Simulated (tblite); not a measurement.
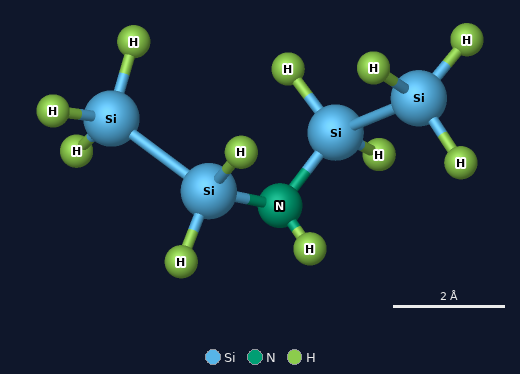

*The structure as given in the input (ball-and-stick view, seen at a tilt).*

# Run report: Si$_{4}$NH$_{11}$ (charge −1), property calculation

System: Si$_{4}$NH$_{11}$, charge −1, multiplicity 2.
Method: GFN2-xTB, R-SCC (tblite 0.8.0).

The geometry is that of the parent species in another charge or spin state. The geometry: force field.

Log:
```
gas phase: E = -15.57176931 Eh, dipole 1.620 D
solvent          dG(solv)/eV   dipole/D
nitromethane        -1.8578        1.809
water               -2.0243        2.037
octanol             -2.1236        1.966
thf                 -2.0322        1.923
phenol              -2.1007        1.801
toluene             -1.5997        1.747
```

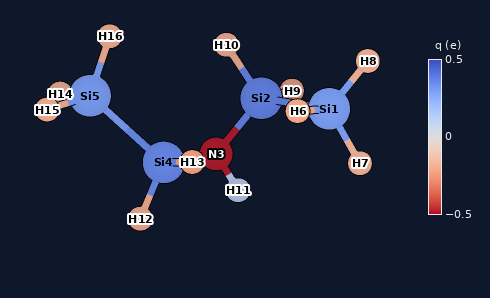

*Mulliken charges, as the colour of each atom (ball-and-stick view, seen on its broad side; atoms are numbered from 1 in the order of the input).*

By element: Si +0.29 to +0.36, N −0.48 and H −0.23 to +0.10 e.

This output came from the following input.

The input (xtb_job.py):
```python
"""GFN2-xTB solvation energies"""
import json
import numpy as np
from tblite.interface import Calculator
from tblite.interface import symbols_to_numbers

symbols = list(map(str, np.loadtxt("molecule.xyz", skiprows=2, usecols=0, dtype=str, ndmin=1)))
numbers = np.array(symbols_to_numbers(symbols))
positions = np.loadtxt("molecule.xyz", skiprows=2, usecols=(1, 2, 3), ndmin=2) / 0.5291772

def energy(solvent=None):
    tb = Calculator("GFN2-xTB", numbers, positions, charge=-1, uhf=1)
    tb.set("verbosity", 0)
    if solvent:
        tb.add("alpb-solvation", solvent)
    return tb.singlepoint()

res = energy()
solvents = ["nitromethane", "water", "octanol", "thf", "phenol", "toluene"]
runs = [energy(s) for s in solvents]
print(f"gas phase: E = {res.get('energy'):.8f} Eh, dipole {np.linalg.norm(res.get('dipole')) * 2.541746:.3f} D")
print("solvent          dG(solv)/eV   dipole/D")
for s, x in zip(solvents, runs):
    print(f"{s:<14} {(x.get('energy') - res.get('energy')) * 27.211386:12.4f} {np.linalg.norm(x.get('dipole')) * 2.541746:12.3f}")
out = {k: np.asarray(res.get(k)).tolist() for k in ("energy", "gradient", "charges", "dipole", "orbital-energies", "orbital-occupations")}
out.update(symbols=symbols, positions=(positions * 0.529177210903).tolist(), state_energies=[float(x.get("energy")) for x in runs], state_dipoles=[float(np.linalg.norm(x.get("dipole"))) for x in runs])
json.dump(out, open("results.json", "w"))
```

File molecule.xyz:
```
16

Si    -1.161500    -2.499500    -0.808500
Si     0.385000    -1.374000     0.491400
N      1.315700    -0.196700    -0.290500
Si     0.597000     1.257900    -0.613600
Si     0.075800     2.656400     1.161200
H     -2.262300    -1.475300    -1.246300
H     -0.537700    -3.010500    -2.036700
H     -1.815900    -3.543700    -0.068300
H      1.353300    -2.377100     1.007600
H     -0.233800    -0.760700     1.715500
H      1.742200    -0.574200    -1.108600
H      1.413100     1.961500    -1.560900
H     -0.761100     0.928900    -1.371300
H      1.294500     3.035800     1.926600
H     -0.566400     3.902200     0.696800
H     -0.860800     2.046400     2.150000
```

Launched with:
```bash
python xtb_job.py
```

Summary:

| quantity | value |
| --- | --- |
| outcome | converged |
| total energy | −15.571769 hartree |
| basis functions | 51 |
| largest force | 4.204 eV/Å |
| hardware | 1 thread of AMD EPYC (Zen 3), 189 GiB of memory available, shared host |
| wall time | 0.84 s |
| peak memory | 0.11 GiB |
